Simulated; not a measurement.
Geometry relaxation, with input and output: SiH₅O₃F (part 1 of 2)

SiH₅O₃F, computed with RKS B3LYP-D4/def2-SVP.

The run did not end well. The input holds or restrains some coordinates. Forces given for the steps count only the free coordinates. It belongs to a series of runs on one base structure; here: pulled along the bonds that form and break, towards end B.

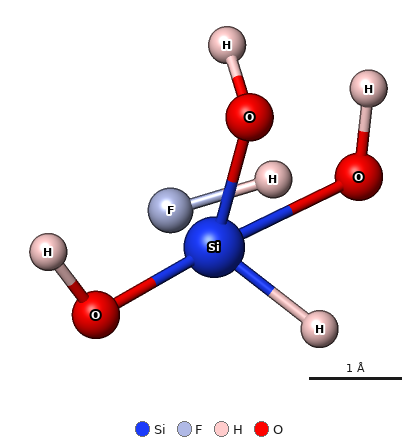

Fig. 1: The input geometry (ball-and-stick view, seen at an oblique angle). Bond lengths as drawn: F–H 1.18 Å, H–O 1.01 Å, H–Si 1.46 Å and O–Si 1.68 to 1.98 Å.

**Outcome**

| quantity | value |
| --- | --- |
| outcome | not converged |
| hardware | 2 threads of Arm Neoverse V1, 24 GiB of memory available, shared host |
| wall time | 57 s (CPU time 1.8 min) |
| peak memory | 0.2 GiB |

**What went wrong**

The run did not converge: “geometry relaxation did not converge after 25 steps: max|allowed force component| = 8.45e-1 eV/Å without the restraints, 1.01e0 eV/Å with the forces of `relax.restrain` added, the figure compared with `relax.f_tol` (threshold 1.5e-1). Raise `relax.max_steps` over both its present limit and 25, loosen `relax.f_tol`, or start from a geometry closer to equilibrium …” Its last values are not results.

**The input**
```yaml
crystal:
  periodic: [false, false, false]
  atoms:
    - { symbol: Si, position_ang: [0.0, 0.0, 0.0] }
    - { symbol: F, position_ang: [0.0, 0.0, 1.94] }
    - { symbol: H, position_ang: [1.3768, 0.0, -0.4862] }
    - { symbol: O, position_ang: [-0.7913, 1.3709, -0.5594] }
    - { symbol: H, position_ang: [-1.7491, 1.1401, -0.7818] }
    - { symbol: O, position_ang: [-0.7913, -1.3709, -0.5594] }
    - { symbol: H, position_ang: [-1.2459, -1.8365, 0.2129] }
    - { symbol: O, position_ang: [1.0334, -1.5693, 0.6243] }
    - { symbol: H, position_ang: [0.4671, -2.4013, 0.5398] }
    - { symbol: H, position_ang: [0.6321, -0.9599, 1.6846] }
basis:
  gaussian: { orbitals: def2-SVP }
hamiltonian:
  xc: b3lyp
  dispersion: d4
relax:
  f_tol: 0.15
  max_steps: 25
  restrain:
    - { distance: [0, 7], at: 1.68, k: 30.0 }
    - { distance: [9, 1], at: 0.92, k: 30.0 }
    - { distance: [0, 1], at: 2.79, k: 30.0 }
    - { distance: [9, 7], at: 2.21, k: 30.0 }
```

Launch command:
```bash
dft run input.yaml --threads 2 --pin off --max-ram 3072MiB --backend cpu --events-out ev --progress --plain --runs-dir out
```

**What the program printed**
```
The last accepted step is kept in [file] (removed where the run ends without a failure and the disk answers)
Engine: dft, aarch64-unknown-linux-gnu
Functional definition: B3LYP
  parameter a0 = 0.2
  parameter ax = 0.72
  parameter ac = 0.81
  exchange = (1 - a0 - ax)*slater_x + ax*b88_x + a0*exact_x
  correlation = (1 - ac)*vwn_rpa_c + ac*lyp_c
1006 factors; integrals over basis functions are off by at most 4.1e-4 eV
mean field evaluation 1: about -16796.9342 eV, gradient 8.3e1 eV
mean field evaluation 2: about -16774.2015 eV, gradient 1.4e2 eV
mean field evaluation 4: about -16808.7733 eV, gradient 7.2e0 eV
mean field evaluation 8: about -16808.8609 eV, gradient 1.4e-1 eV
mean field -16808.86096079 eV, -617.7142468540 hartree, gradient 6.8e-5 eV, S^2 0.000000; 0 other end points of the search recorded, 0 dependent functions left out
the calculation of the forces begins
reference -16808.86118083 eV, -617.7142549402 hartree; 26, 26 occupied and 73, 73 virtual orbitals, 1006 factors
relax step   1: F+E_penalty+E_count = -16809.13758338 eV  Δ(F+E_penalty+E_count) = +0.000e0 eV  max|allowed force component| = 4.358e0 eV/Å  E_restraint = 25.95693109 eV  max|allowed force component, restraints' pulls added| = 2.326e1 eV/Å  Δτ_max = 0.0000 Å  (25 SCF iters, accepted)
  distance Si 0 - O 7 = 1.9800 Å
  distance H 9 - F 1 = 1.1774 Å
  distance Si 0 - F 1 = 1.9400 Å
  distance H 9 - O 7 = 1.2871 Å
these checks for a lower state are left out or cut short: starts, cluster_reference, orbital_swaps, neighbouring_geometries, increment
1006 factors; integrals over basis functions are off by at most 3.9e-4 eV
mean field evaluation 16: about -16807.4694 eV, gradient 1.8e1 eV
mean field -16808.60884878 eV, -617.7049819085 hartree, gradient 5.5e-5 eV, S^2 0.000000; 0 other end points of the search recorded, 0 dependent functions left out
[... from here on the field's lines of each further geometry are left out, up to the last ...]
relax step   2: F+E_penalty+E_count = -16808.88336201 eV  Δ(F+E_penalty+E_count) = +2.542e-1 eV  max|allowed force component| = 3.572e0 eV/Å  E_restraint = 11.35828300 eV  max|allowed force component, restraints' pulls added| = 1.602e1 eV/Å  Δτ_max = 0.1946 Å  (31 SCF iters, accepted)
relax step   3: F+E_penalty+E_count = -16808.94051490 eV  Δ(F+E_penalty+E_count) = -5.715e-2 eV  max|allowed force component| = 3.554e0 eV/Å  E_restraint = 2.95392914 eV  max|allowed force component, restraints' pulls added| = 8.292e0 eV/Å  Δτ_max = 0.1948 Å  (32 SCF iters, accepted)
relax step   4: F+E_penalty+E_count = -16809.68626170 eV  Δ(F+E_penalty+E_count) = -7.457e-1 eV  max|allowed force component| = 1.818e0 eV/Å  E_restraint = 0.13763474 eV  max|allowed force component, restraints' pulls added| = 1.813e0 eV/Å  Δτ_max = 0.1946 Å  (31 SCF iters, accepted)
relax step   5: F+E_penalty+E_count = -16810.31702192 eV  Δ(F+E_penalty+E_count) = -6.308e-1 eV  max|allowed force component| = 1.362e0 eV/Å  E_restraint = 0.02566489 eV  max|allowed force component, restraints' pulls added| = 1.137e0 eV/Å  Δτ_max = 0.1950 Å  (28 SCF iters, accepted)
relax step   6: F+E_penalty+E_count = -16810.58873939 eV  Δ(F+E_penalty+E_count) = -2.717e-1 eV  max|allowed force component| = 1.223e0 eV/Å  E_restraint = 0.01491167 eV  max|allowed force component, restraints' pulls added| = 8.317e-1 eV/Å  Δτ_max = 0.2000 Å  (28 SCF iters, accepted)
relax step   7: F+E_penalty+E_count = -16810.92438313 eV  Δ(F+E_penalty+E_count) = -3.356e-1 eV  max|allowed force component| = 9.046e-1 eV/Å  E_restraint = 0.01435004 eV  max|allowed force component, restraints' pulls added| = 8.040e-1 eV/Å  Δτ_max = 0.1954 Å  (28 SCF iters, accepted)
relax step   8: F+E_penalty+E_count = -16811.20325376 eV  Δ(F+E_penalty+E_count) = -2.789e-1 eV  max|allowed force component| = 8.998e-1 eV/Å  E_restraint = 0.01127491 eV  max|allowed force component, restraints' pulls added| = 8.484e-1 eV/Å  Δτ_max = 0.1951 Å  (28 SCF iters, accepted)
relax step   9: F+E_penalty+E_count = -16811.42335437 eV  Δ(F+E_penalty+E_count) = -2.201e-1 eV  max|allowed force component| = 8.023e-1 eV/Å  E_restraint = 0.01442896 eV  max|allowed force component, restraints' pulls added| = 8.352e-1 eV/Å  Δτ_max = 0.1962 Å  (28 SCF iters, accepted)
relax step  10: F+E_penalty+E_count = -16811.56314361 eV  Δ(F+E_penalty+E_count) = -1.398e-1 eV  max|allowed force component| = 9.439e-1 eV/Å  E_restraint = 0.01191431 eV  max|allowed force component, restraints' pulls added| = 6.576e-1 eV/Å  Δτ_max = 0.1991 Å  (28 SCF iters, accepted)
relax step  11: F+E_penalty+E_count = -16811.67906640 eV  Δ(F+E_penalty+E_count) = -1.159e-1 eV  max|allowed force component| = 1.603e0 eV/Å  E_restraint = 0.04916694 eV  max|allowed force component, restraints' pulls added| = 2.898e0 eV/Å  Δτ_max = 0.1951 Å  (28 SCF iters, accepted)
relax step  12: F+E_penalty+E_count = -16811.80973532 eV  Δ(F+E_penalty+E_count) = -1.307e-1 eV  max|allowed force component| = 9.708e-1 eV/Å  E_restraint = 0.03030527 eV  max|allowed force component, restraints' pulls added| = 1.927e0 eV/Å  Δτ_max = 0.1998 Å  (27 SCF iters, accepted)
relax step  13: F+E_penalty+E_count = -16811.91929162 eV  Δ(F+E_penalty+E_count) = -1.096e-1 eV  max|allowed force component| = 6.157e-1 eV/Å  E_restraint = 0.01194743 eV  max|allowed force component, restraints' pulls added| = 6.809e-1 eV/Å  Δτ_max = 0.2000 Å  (28 SCF iters, accepted)
relax step  14: F+E_penalty+E_count = -16811.93811983 eV  Δ(F+E_penalty+E_count) = -1.883e-2 eV  max|allowed force component| = 5.542e-1 eV/Å  E_restraint = 0.00796696 eV  max|allowed force component, restraints' pulls added| = 2.457e-1 eV/Å  Δτ_max = 0.1174 Å  (27 SCF iters, accepted)
relax step  15: F+E_penalty+E_count = -16811.95065695 eV  Δ(F+E_penalty+E_count) = -1.254e-2 eV  max|allowed force component| = 8.967e-1 eV/Å  E_restraint = 0.00602462 eV  max|allowed force component, restraints' pulls added| = 5.181e-1 eV/Å  Δτ_max = 0.2000 Å  (28 SCF iters, accepted)
relax step  16: F+E_penalty+E_count = -16811.96676946 eV  Δ(F+E_penalty+E_count) = -1.611e-2 eV  max|allowed force component| = 6.100e-1 eV/Å  E_restraint = 0.00523307 eV  max|allowed force component, restraints' pulls added| = 2.292e-1 eV/Å  Δτ_max = 0.1027 Å  (28 SCF iters, accepted)
relax step  17: F+E_penalty+E_count = -16811.96765171 eV  Δ(F+E_penalty+E_count) = -8.822e-4 eV  max|allowed force component| = 6.010e-1 eV/Å  E_restraint = 0.00525254 eV  max|allowed force component, restraints' pulls added| = 2.163e-1 eV/Å  Δτ_max = 0.0094 Å  (25 SCF iters, accepted)
relax step  18: F+E_penalty+E_count = -16811.96885312 eV  Δ(F+E_penalty+E_count) = -1.201e-3 eV  max|allowed force component| = 6.029e-1 eV/Å  E_restraint = 0.00525608 eV  max|allowed force component, restraints' pulls added| = 2.033e-1 eV/Å  Δτ_max = 0.0132 Å  (25 SCF iters, accepted)
relax step  19: F+E_penalty+E_count = -16811.89164354 eV  Δ(F+E_penalty+E_count) = +7.721e-2 eV  max|allowed force component| = 1.517e0 eV/Å  E_restraint = 0.06048535 eV  max|allowed force component, restraints' pulls added| = 2.793e0 eV/Å  Δτ_max = 0.1974 Å  (29 SCF iters, rejected (line search))
relax step  20: F+E_penalty+E_count = -16811.98426513 eV  Δ(F+E_penalty+E_count) = -1.541e-2 eV  max|allowed force component| = 6.101e-1 eV/Å  E_restraint = 0.00911609 eV  max|allowed force component, restraints' pulls added| = 3.302e-1 eV/Å  Δτ_max = 0.0947 Å  (27 SCF iters, accepted)
relax step  21: F+E_penalty+E_count = -16811.99157337 eV  Δ(F+E_penalty+E_count) = -7.308e-3 eV  max|allowed force component| = 7.928e-1 eV/Å  E_restraint = 0.02893776 eV  max|allowed force component, restraints' pulls added| = 1.526e0 eV/Å  Δτ_max = 0.0995 Å  (27 SCF iters, rejected (line search))
relax step  22: F+E_penalty+E_count = -16811.99323354 eV  Δ(F+E_penalty+E_count) = -8.968e-3 eV  max|allowed force component| = 6.253e-1 eV/Å  E_restraint = 0.00995514 eV  max|allowed force component, restraints' pulls added| = 3.128e-1 eV/Å  Δτ_max = 0.0497 Å  (25 SCF iters, accepted)
relax step  23: F+E_penalty+E_count = -16812.00486338 eV  Δ(F+E_penalty+E_count) = -1.163e-2 eV  max|allowed force component| = 6.277e-1 eV/Å  E_restraint = 0.01202359 eV  max|allowed force component, restraints' pulls added| = 3.729e-1 eV/Å  Δτ_max = 0.0487 Å  (25 SCF iters, accepted)
the calculation of the forces begins
reference -16811.73607322 eV, -617.8199052869 hartree; 26, 26 occupied and 73, 73 virtual orbitals, 1006 factors
relax step  24: F+E_penalty+E_count = -16812.02669481 eV  Δ(F+E_penalty+E_count) = -2.183e-2 eV  max|allowed force component| = 5.949e-1 eV/Å  E_restraint = 0.01729541 eV  max|allowed force component, restraints' pulls added| = 5.502e-1 eV/Å  Δτ_max = 0.0726 Å  (28 SCF iters, accepted)
  distance Si 0 - O 7 = 1.6686 Å
  distance H 9 - F 1 = 0.9408 Å
  distance Si 0 - F 1 = 2.8120 Å
  distance H 9 - O 7 = 2.2203 Å
these checks for a lower state are left out or cut short: starts, cluster_reference, orbital_swaps, neighbouring_geometries, increment
1006 factors; integrals over basis functions are off by at most 5.4e-4 eV
mean field -16811.77043408 eV, -617.8211680250 hartree, gradient 2.1e-5 eV, S^2 0.000000; 0 other end points of the search recorded, 0 dependent functions left out
the calculation of the forces begins
reference -16811.77064852 eV, -617.8211759057 hartree; 26, 26 occupied and 73, 73 virtual orbitals, 1006 factors
relax step  25: F+E_penalty+E_count = -16812.06153130 eV  Δ(F+E_penalty+E_count) = -3.484e-2 eV  max|allowed force component| = 8.453e-1 eV/Å  E_restraint = 0.03311175 eV  max|allowed force component, restraints' pulls added| = 1.011e0 eV/Å  Δτ_max = 0.1097 Å  (27 SCF iters, accepted)
```

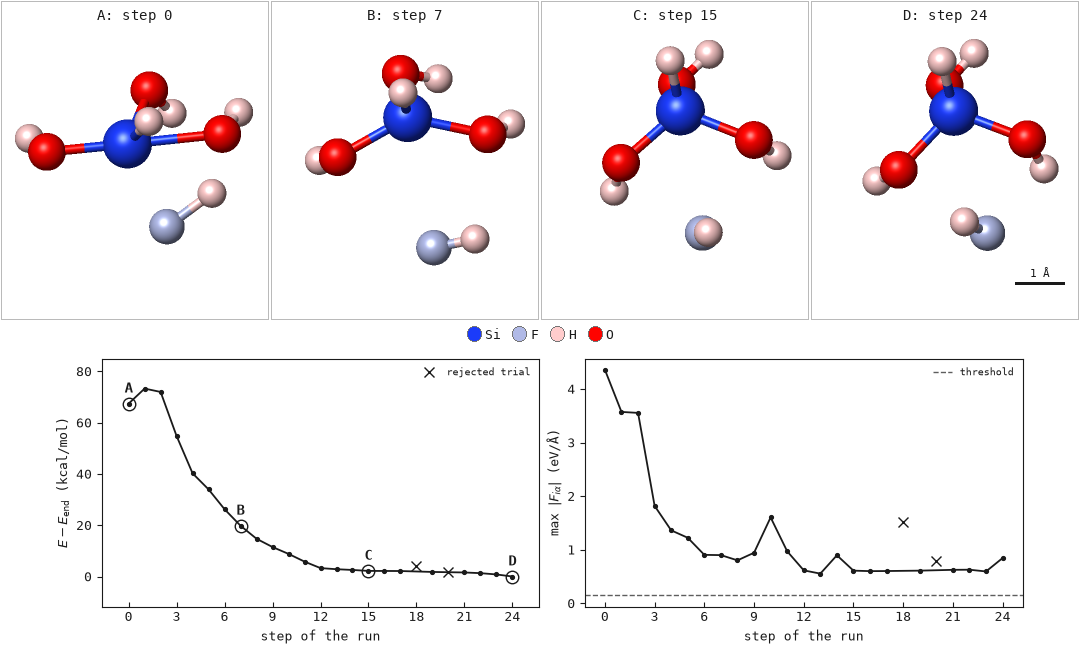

Fig. 2: Frames of the restrained relaxation (ball-and-stick view, seen at a tilt) above the curves, on which the letters mark them (the first geometry is step 0 here and step 1 in the log).

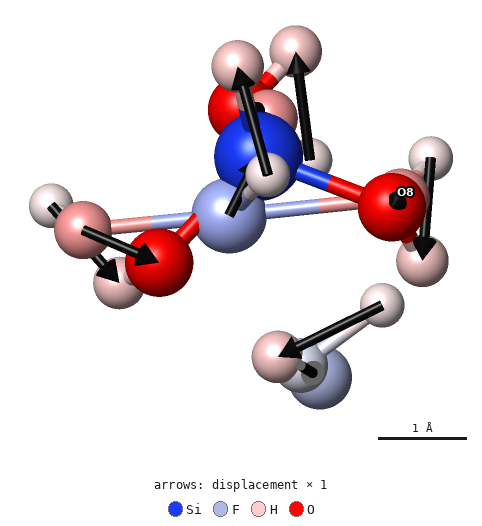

Fig. 3: Start (faint) and end (solid) with the displacements as black arrows, at true length (ball-and-stick view, seen at a tilt). The two geometries are laid on each other by the best rigid fit. The relaxation stopped without meeting its thresholds, so the last structure isn't shown to be converged. H10 moves most after the best rigid fit: 1.33 Å. By element the largest moves are H 1.33 Å, O 0.97 Å, Si 0.76 Å, F 0.66 Å. Distances before and after: Si1–O8 1.980 → 1.666 Å, F2–H10 1.177 → 0.955 Å, O4–H5 1.010 → 0.965 Å, Si1–O6 1.679 → 1.657 Å. Among the angles that change: O4–Si1–O8 176.6° → 110.3°, O6–Si1–O8 72.8° → 113.8°, H3–Si1–O8 67.2° → 104.7°. After 24 geometry steps the energy has fallen by 67.4 kcal/mol. The largest force component goes from 4.4 to 0.85 eV/Å. The line search rejected the trial steps at points 18, 20 (counted from 0) and went back. (Atoms are counted from 1 in the order of the input.)

```
  distance Si 0 - O 7 = 1.6663 Å
  distance H 9 - F 1 = 0.9546 Å
  distance Si 0 - F 1 = 2.8142 Å
  distance H 9 - O 7 = 2.2254 Å
```
